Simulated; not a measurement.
```sh
dft run in.yaml --threads 2 --pin off --events-out ev --progress --plain --max-ram 4352MiB
```

```yaml
crystal:
  periodic: [false, false, false]
  atoms:
    - {symbol: C, position_ang: [-1.179752, 0.229385, -0.637161]}
    - {symbol: Si, position_ang: [-0.094535, -1.155750, -0.089065]}
    - {symbol: N, position_ang: [1.205349, -0.280437, 0.601609]}
    - {symbol: H, position_ang: [-1.937157, 0.086569, -1.404923]}
    - {symbol: H, position_ang: [-1.311484, 1.153307, -0.072410]}
    - {symbol: H, position_ang: [1.344881, 0.717163, 0.547694]}
    - {symbol: H, position_ang: [1.972699, -0.750247, 1.054256]}
basis:
  gaussian: {orbitals: def2-TZVPP}
magnetization: {spin_polarized: true, initial_magnetization: 1}
hamiltonian: {xc: r2scan, dispersion: d4}
```

What structure does this define?

It has 7 atoms: 1 carbon, 4 hydrogen, 1 nitrogen and 1 silicon (CH4NSi). As SMILES it reads `C=[Si]N`. It has no ring. Among its groups: Si–N bond. The point group is C1. It is an open-shell species. Coordination: 1 C trigonal planar; 1 Si bent; 1 N trigonal planar.

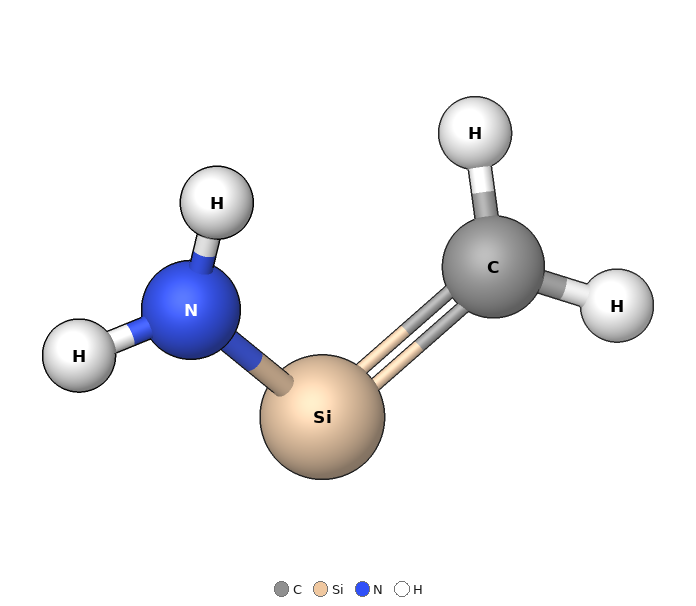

The r2SCAN-D4/def2-TZVPP run behind this (7 atoms in its input) took 8.5 s of wall time on 2 threads of Arm Neoverse V1. The host was shared, so the time is rough. The program was a development build.
